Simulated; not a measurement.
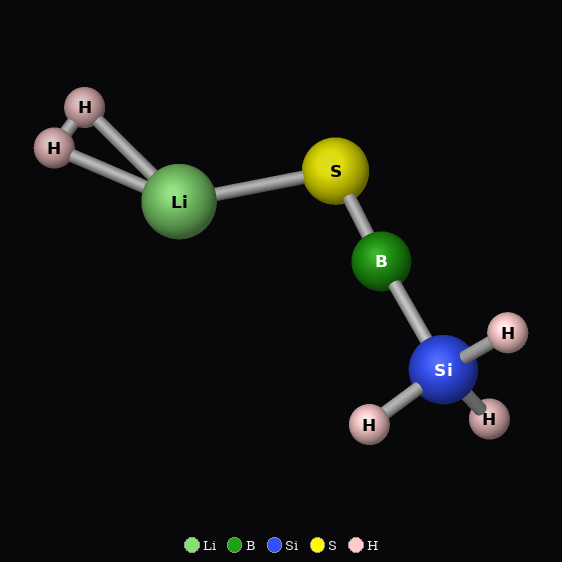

State: charge +1, singlet. Computed geometry: PBE0-D4/def2-TZVP optimisation. No frequency run is at hand to confirm it as a minimum. Level of theory: RKS PBE0-D4/def2-TZVPP.

**What is the dispersion correction?**

−12.5 kJ/mol.

**Estimate the LUMO energy (Kohn–Sham orbital).**

−6.37 eV.

**Give the HOMO energy (Kohn–Sham orbital) at this level.**

−13.04 eV.

Run time: the PBE0-D4/def2-TZVPP run behind this (9 atoms in its input) took 2.7 s on 2 threads of Arm Neoverse V2. The host was shared, and the program was a development build.
